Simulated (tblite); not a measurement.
Geometry relaxation of C₅H₁₀Al₂N₂ (part 1 of 2)

- system: C₅H₁₀Al₂N₂
- method: GFN2-xTB geometry optimisation, gas phase (tblite 0.8.0)

It belongs to a series of runs on one base structure; here: H on C replaced by vinyl.

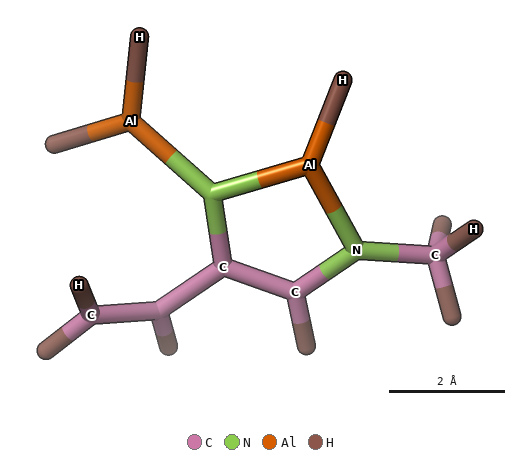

*The structure as given in the input (stick view, seen at a tilt). Sticks mark near contacts.*

Bond lengths as drawn: Al–H 1.59 to 1.60 Å, Al–N 1.86 to 1.92 Å, C–C 1.32 to 1.48 Å, C–H 1.08 to 1.12 Å and C–N 1.43 to 1.45 Å.

### The input
```
{"job": {"kind": "relax", "xc": "GFN2-xTB", "basis": "xTB"}, "charge": 0, "multiplicity": 1}
C     -2.584800    -1.533400     0.585300
C     -1.423200    -1.584000    -0.045300
C     -0.381100    -0.540000     0.111900
C      0.916700    -0.876000     0.113900
N      1.907000     0.136900     0.306900
C      3.287700     0.010800    -0.130500
Al     0.924100     1.720700     0.428100
N     -0.716000     0.871200     0.204000
Al    -2.273200     1.793400    -0.438400
H     -3.304600    -2.344000     0.484800
H     -2.854700    -0.702000     1.228300
H     -1.180000    -2.486700    -0.594700
H      1.217200    -1.915800     0.016800
H      3.693600    -0.983400     0.164700
H      3.906300     0.807700     0.355400
H      3.351800     0.120400    -1.218700
H      1.340200     3.147400    -0.147700
H     -3.555100     0.970700    -0.938400
H     -2.281700     3.395300    -0.493900
```

The first line tells a small driver script what to run in tblite; the rest is the geometry in Å.

Hardware: 1 CPU thread, shared host.

Launch command:
```bash
OMP_NUM_THREADS=1 python <driver script> task.json out
```

### Output
```
step      E/eV     max force
  0    -647.09505    1.423
  1    -647.23040    0.963
  2    -647.36369    0.824
  3    -647.44877    0.776
  4    -647.51401    0.540
  5    -647.54391    0.374
  6    -647.56577    0.424
  7    -647.58683    0.406
  8    -647.60889    0.498
  9    -647.63271    0.455
 10    -647.66104    0.442
 11    -647.69435    0.482
 12    -647.72585    0.368
 13    -647.74742    0.356
 14    -647.76101    0.292
 15    -647.77273    0.286
 16    -647.78418    0.303
 17    -647.79552    0.280
 18    -647.80513    0.256
 19    -647.81152    0.196
 20    -647.81697    0.173
 21    -647.82429    0.315
 22    -647.83510    0.447
 23    -647.84784    0.412
 24    -647.85754    0.203
 25    -647.86320    0.159
 26    -647.86679    0.157
 27    -647.87035    0.202
 28    -647.87427    0.165
 29    -647.87778    0.139
 30    -647.88073    0.129
 31    -647.88357    0.176
 32    -647.88636    0.145
 33    -647.88868    0.103
 34    -647.89072    0.114
 35    -647.89295    0.182
 36    -647.89623    0.218
 37    -647.90023    0.178
 38    -647.90452    0.165
 39    -647.90906    0.152
 40    -647.91453    0.219
 41    -647.92110    0.239
 42    -647.92738    0.199
 43    -647.93219    0.205
 44    -647.93631    0.187
 45    -647.94058    0.160
 46    -647.94603    0.154
 47    -647.95093    0.168
 48    -647.95763    0.158
 49    -647.96425    0.177
 50    -647.97182    0.176
 51    -647.97914    0.229
 52    -647.98845    0.306
 53    -648.00021    0.328
 54    -648.01816    0.224
 55    -648.02471    0.224
 56    -648.03192    0.240
 57    -648.04173    0.241
 58    -648.05402    0.174
 59    -648.06613    0.186
 60    -648.07290    0.160
 61    -648.08144    0.180
 62    -648.08969    0.193
 63    -648.09918    0.190
 64    -648.10740    0.188
 65    -648.11583    0.171
 66    -648.12390    0.194
 67    -648.13131    0.174
 68    -648.13720    0.143
 69    -648.14147    0.154
 70    -648.14568    0.151
 71    -648.15148    0.145
 72    -648.15745    0.170
 73    -648.16152    0.164
 74    -648.16638    0.178
 75    -648.17132    0.138
 76    -648.17604    0.160
 77    -648.18078    0.206
 78    -648.18560    0.188
 79    -648.19131    0.208
 80    -648.19588    0.206
 81    -648.20103    0.140
 82    -648.20395    0.146
 83    -648.20772    0.127
 84    -648.21094    0.146
 85    -648.21403    0.151
 86    -648.21614    0.117
 87    -648.21833    0.108
 88    -648.22070    0.122
 89    -648.22334    0.121
 90    -648.22596    0.162
 91    -648.22888    0.137
 92    -648.23255    0.176
 93    -648.23697    0.157
 94    -648.24054    0.120
 95    -648.24275    0.088
 96    -648.24440    0.090
 97    -648.24589    0.079
 98    -648.24715    0.070
 99    -648.24808    0.066
100    -648.24902    0.074
101    -648.25039    0.088
102    -648.25236    0.105
103    -648.25451    0.098
104    -648.25616    0.083
105    -648.25726    0.064
106    -648.25816    0.066
107    -648.25913    0.069
108    -648.26007    0.066
109    -648.26079    0.066
110    -648.26130    0.067
111    -648.26174    0.049
112    -648.26215    0.046
113    -648.26254    0.049
114    -648.26285    0.034
115    -648.26307    0.034
116    -648.26326    0.034
117    -648.26346    0.032
118    -648.26370    0.036
119    -648.26398    0.033
120    -648.26427    0.036
121    -648.26461    0.044
122    -648.26504    0.059
123    -648.26556    0.057
124    -648.26607    0.041
125    -648.26644    0.042
126    -648.26671    0.036
127    -648.26699    0.047
128    -648.26731    0.046
129    -648.26758    0.034
130    -648.26776    0.033
131    -648.26792    0.032
132    -648.26815    0.053
133    -648.26849    0.066
134    -648.26889    0.059
135    -648.26922    0.052
136    -648.26946    0.046
137    -648.26968    0.040
138    -648.26995    0.043
139    -648.27030    0.050
140    -648.27070    0.046
141    -648.27112    0.045
142    -648.27154    0.042
143    -648.27191    0.041
144    -648.27226    0.044
145    -648.27265    0.046
146    -648.27316    0.051
147    -648.27384    0.059
148    -648.27454    0.061
149    -648.27516    0.058
150    -648.27566    0.047
151    -648.27611    0.041
152    -648.27641    0.035
153    -648.27661    0.025
154    -648.27674    0.020
155    -648.27682    0.018
156    -648.27687    0.016
157    -648.27690    0.012
158    -648.27692    0.008
```

### Trajectory as extended XYZ (Å, eV, eV/Å), 12 of the 159 frames kept, from step=0 to step=158
```
19
Properties=species:S:1:pos:R:3:forces:R:3 step=0 energy=-647.09505
C    -2.5848   -1.5334    0.5853   -0.6660  -0.1730   0.0650
C    -1.4232   -1.5840   -0.0453    0.6740   0.6400   0.5260
C    -0.3811   -0.5400    0.1119   -0.7570   0.1900  -0.4570
C     0.9167   -0.8760    0.1139    1.3680   0.3820  -0.0860
N     1.9070    0.1369    0.3069   -0.9450   0.7420  -0.0440
C     3.2877    0.0108   -0.1305    0.1000  -0.5110   0.5960
Al    0.9241    1.7207    0.4281   -0.1970  -0.8360  -0.8990
N    -0.7160    0.8712    0.2040   -0.7100   0.5930  -0.3210
Al   -2.2732    1.7934   -0.4384    0.6420  -1.0870   0.5250
H    -3.3046   -2.3440    0.4848    0.1320   0.3630   0.0800
H    -2.8547   -0.7020    1.2283   -0.0110  -0.0350  -0.1620
H    -1.1800   -2.4867   -0.5947    0.2810   0.2520  -0.0600
H     1.2172   -1.9158    0.0168    0.1650   0.2220   0.0380
H     3.6936   -0.9834    0.1647   -0.0860   0.4840  -0.1850
H     3.9063    0.8077    0.3554   -0.5350  -0.5830  -0.4000
H     3.3518    0.1204   -1.2187    0.1670  -0.0530   0.0950
H     1.3402    3.1474   -0.1477   -0.1150  -0.5400   0.5440
H    -3.5551    0.9707   -0.9384    0.4630   0.5020   0.1290
H    -2.2817    3.3953   -0.4939    0.0310  -0.5520   0.0160
19
Properties=species:S:1:pos:R:3:forces:R:3 step=14 energy=-647.76101
C    -2.5990   -1.4373    0.5490   -0.0470  -0.0030   0.0190
C    -1.3659   -1.5448    0.0487   -0.0830  -0.0640   0.0040
C    -0.3532   -0.5263    0.1002   -0.1140  -0.0020   0.0430
C     0.9690   -0.8030    0.0235   -0.0340   0.1070  -0.0490
N     1.8558    0.2664    0.0680    0.0620   0.0790  -0.0570
C     3.2510   -0.0314   -0.1385    0.1570  -0.0040   0.0120
Al    0.8173    1.7621    0.1211    0.0230  -0.1240   0.1270
N    -0.7526    0.8490    0.1941   -0.1070   0.0890  -0.1290
Al   -2.3444    1.5533   -0.3274    0.1970   0.1640  -0.0360
H    -3.3157   -2.2395    0.4782    0.0260   0.0730  -0.0540
H    -2.9127   -0.5686    1.1281    0.0960   0.0440  -0.1120
H    -1.0534   -2.4389   -0.4733   -0.0640  -0.1930   0.1430
H     1.3677   -1.8094   -0.0246   -0.1030   0.0670  -0.0530
H     3.5102   -1.0067    0.2767    0.0140  -0.0560   0.0520
H     3.8592    0.7256    0.3504    0.0840   0.0980   0.0230
H     3.4950   -0.0309   -1.2031    0.0990  -0.0610  -0.0950
H     1.3318    3.1853    0.1365   -0.0660   0.0080   0.0230
H    -3.6272    0.9820   -0.9569    0.0160   0.0140   0.0670
H    -2.1429    3.1223   -0.3583   -0.1550  -0.2370   0.0730
19
Properties=species:S:1:pos:R:3:forces:R:3 step=29 energy=-647.87778
C    -2.5906   -1.3533    0.4962   -0.0220  -0.0100   0.0640
C    -1.3321   -1.5631    0.1039   -0.0560   0.0020  -0.0770
C    -0.3343   -0.5297    0.0356   -0.0120  -0.0730  -0.0150
C     0.9928   -0.7930   -0.0771   -0.0020   0.0240   0.0270
N     1.9008    0.2694   -0.0670   -0.0370   0.0180   0.0640
C     3.3084   -0.0625   -0.1494   -0.0050   0.0110  -0.0200
Al    0.8303    1.7278    0.1442   -0.0400   0.1290  -0.0330
N    -0.7562    0.8464    0.0772    0.1000  -0.0660  -0.0180
Al   -2.3940    1.5347   -0.3100    0.0300  -0.0850  -0.0290
H    -3.3410   -2.1230    0.4924    0.0290  -0.0460   0.0410
H    -2.8929   -0.3896    0.9066    0.0010   0.0580  -0.0470
H    -1.0168   -2.5543   -0.1969    0.0370   0.0190  -0.0090
H     1.3859   -1.8013   -0.1391   -0.0890   0.0550   0.0270
H     3.5158   -0.9924    0.3877    0.0360   0.0330   0.0040
H     3.8948    0.7406    0.2968    0.0090   0.0080   0.0020
H     3.6320   -0.1782   -1.1887   -0.0090  -0.0570  -0.0320
H     1.1884    3.1936    0.3098    0.0370  -0.0830   0.0150
H    -3.6771    0.9613   -0.9406    0.0240   0.0290  -0.0420
H    -2.3240    3.0758   -0.1890   -0.0290   0.0330   0.0750
19
Properties=species:S:1:pos:R:3:forces:R:3 step=43 energy=-647.93219
C    -2.5783   -1.3210    0.4793   -0.0140   0.0310   0.0690
C    -1.3220   -1.5561    0.0955    0.0480   0.0020  -0.0130
C    -0.3420   -0.5201   -0.0851    0.0610   0.0340   0.0600
C     0.9893   -0.7806   -0.1176    0.0200  -0.0480   0.1190
N     1.9013    0.2730   -0.0807    0.0010  -0.0340  -0.0310
C     3.3090   -0.0732   -0.1565   -0.0670   0.0700  -0.0610
Al    0.8224    1.7312    0.1094    0.0730  -0.1140  -0.0020
N    -0.7548    0.8588   -0.1034    0.0080   0.0020   0.0170
Al   -2.4388    1.5008   -0.3259   -0.0080   0.0890  -0.0010
H    -3.2948   -2.0927    0.6921    0.0040  -0.0480  -0.1140
H    -2.9093   -0.2937    0.6703    0.0110  -0.0100   0.0670
H    -0.9637   -2.5706   -0.0463   -0.0590   0.0800   0.0280
H     1.3673   -1.7922   -0.0889    0.0360  -0.0570  -0.0490
H     3.5514   -0.8993    0.5271   -0.0270   0.1470  -0.1410
H     3.9076    0.8000    0.1120   -0.0700  -0.0680   0.0400
H     3.5758   -0.3547   -1.1823    0.0360  -0.1160   0.0860
H     1.2669    3.1231    0.4737   -0.0130   0.1060  -0.0210
H    -3.6040    1.0201   -1.2171    0.0310   0.0570  -0.0700
H    -2.4930    2.9566    0.2370   -0.0720  -0.1230   0.0170
19
Properties=species:S:1:pos:R:3:forces:R:3 step=57 energy=-648.04173
C    -2.6009   -1.2679    0.5008   -0.0890   0.0380  -0.0760
C    -1.3235   -1.4957    0.1722   -0.0910   0.0200   0.0630
C    -0.3243   -0.4873   -0.0117   -0.1050   0.0740  -0.0690
C     0.9960   -0.7870   -0.0883   -0.0650   0.0520   0.1180
N     1.9119    0.2548   -0.1773    0.0840   0.0010   0.0140
C     3.3164   -0.0807   -0.2186    0.0500   0.0150   0.0060
Al    0.8867    1.7403    0.0195   -0.0970   0.0120   0.1290
N    -0.7110    0.8970   -0.1192   -0.0960   0.0950   0.0390
Al   -2.4286    1.4602   -0.3534   -0.0160  -0.2190   0.0990
H    -3.3159   -2.0706    0.5855    0.0460   0.0950   0.0700
H    -2.9737   -0.2675    0.7505    0.1070  -0.0200  -0.1010
H    -0.9798   -2.5180    0.0687   -0.0200   0.0150  -0.0980
H     1.3341   -1.8099   -0.0218    0.1700  -0.0160  -0.0220
H     3.5823   -0.7338    0.6162    0.0640  -0.0330   0.0130
H     3.8987    0.8366   -0.1463    0.0200   0.0420   0.0510
H     3.5853   -0.5731   -1.1535   -0.0040  -0.1390  -0.1220
H     1.2888    3.1246    0.4961    0.0170  -0.0180  -0.1210
H    -3.2579    1.3207   -1.6540    0.0810  -0.0110  -0.0040
H    -2.8942    2.4667    0.7271   -0.0570  -0.0020   0.0100
19
Properties=species:S:1:pos:R:3:forces:R:3 step=72 energy=-648.15745
C    -2.6420   -1.1606    0.4431   -0.0280   0.0570  -0.0340
C    -1.3518   -1.4401    0.1463    0.0420   0.0450  -0.0120
C    -0.3122   -0.4637    0.1358   -0.0470   0.0310   0.0320
C     1.0132   -0.7654    0.0273   -0.0710  -0.0160   0.0030
N     1.9303    0.2689   -0.0404   -0.0520  -0.1410   0.0060
C     3.3127   -0.0989   -0.2451    0.0460   0.0260   0.0280
Al    0.8985    1.7673    0.1269   -0.1280  -0.0270  -0.0580
N    -0.6975    0.9256    0.1961    0.0040  -0.0150  -0.0650
Al   -2.4492    1.2521   -0.2769    0.0550  -0.0070   0.0520
H    -3.3892   -1.9380    0.4276   -0.0100   0.0400  -0.0450
H    -2.9258   -0.2438    0.9662    0.1220  -0.0500   0.0730
H    -1.0778   -2.4413   -0.1677    0.0070   0.0250   0.0280
H     1.3807   -1.7857    0.0251   -0.0800   0.0540  -0.0730
H     3.6842   -0.7191    0.5756    0.0010  -0.0550   0.0080
H     3.9036    0.8107   -0.2814    0.1240   0.1150  -0.0170
H     3.4493   -0.6388   -1.1881   -0.0360  -0.0130   0.0370
H     1.3549    3.2044    0.1187    0.0440   0.0550   0.0450
H    -2.7695    1.4873   -1.7785    0.0030  -0.1150   0.0060
H    -3.3223    1.9882    0.7819    0.0030  -0.0090  -0.0150
```

The GFN2-xTB geometry optimisation behind this (19 atoms in its input) took 2.7 s of wall time on one thread of Arm Neoverse N1, with a peak memory of 0.18 GiB. The machine was shared, so the time is rough.
